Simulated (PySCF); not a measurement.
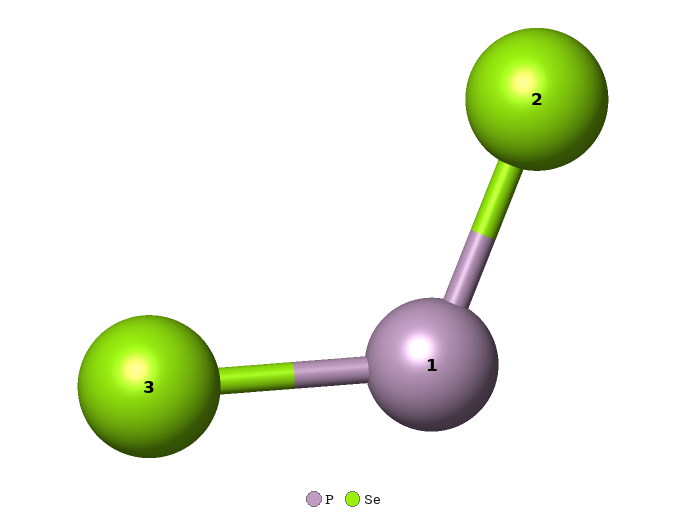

Numbered structure. The species has charge −1 and is a spin singlet. The geometry was computed by an optimisation with PBE0/def2-TZVPD.

List the bonds and their lengths.

```
  bond  length (Å)        order
P1–Se2       2.129  delocalised
P1–Se3       2.129  delocalised
```

The run behind this (3 atoms in its input) took 27 s of wall time on 4 threads (processor not recorded).
